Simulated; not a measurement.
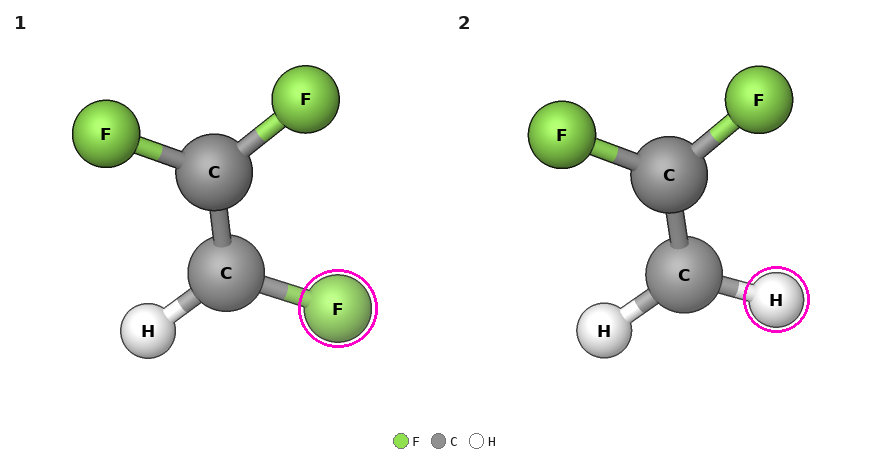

2 molecules with one skeleton, seen from the same side and at one scale; the atom that differs is circled. Each species is neutral and a spin singlet. Computed geometries: PBE0-D4/def2-TZVP optimisations, one conformation each. Properties computed with an electronic-structure code.

One atom differs, called X below: F in panel 1, H in panel 2. Their formulas are C2HF3 (`FC=C(F)F`), C2H2F2 (`C=C(F)F`).

**In which is the length of X–C larger (PBE0-D4/def2-TZVP)?**

In panel 1 (X = F).

**In which is the angle X–C–H larger (PBE0-D4/def2-TZVP)?**

In panel 2 (X = H).

Give the values. With PBE0-D4/def2-TZVP: length of X–C (Å), angle X–C–H (°), dipole moment (D), harmonic zero-point energy (kJ/mol). With ωB97M-V/def2-QZVPP: HOMO energy (Kohn–Sham orbital) (eV), HOMO–LUMO gap (eV).

```csv
quantity,1 (F),2 (H),2 − 1
length of X–C (Å),1.332,1.079,−0.253
angle X–C–H (°),116.4,120.6,+4.2
HOMO energy (Kohn–Sham orbital) (eV),−9.90,−10.09,−0.19
HOMO–LUMO gap (eV),12.10,12.35,+0.25
dipole moment (D),1.22,1.15,−0.07
harmonic zero-point energy (kJ/mol),78.0,96.9,+18.9
```

Wall times with 6 atoms in the input: wB97M-V/def2-QZVPP single point (2 runs), 13 to 14 s each; PBE0-D4/def2-TZVP relaxation (2 runs), 12 to 19 s each; PBE0-D4/def2-TZVP vibrational analysis (2 runs), 42 to 80 s each. They ran on 2 threads (processor not recorded). The times give a sense of scale, and aren't a controlled comparison. The program was a development build.
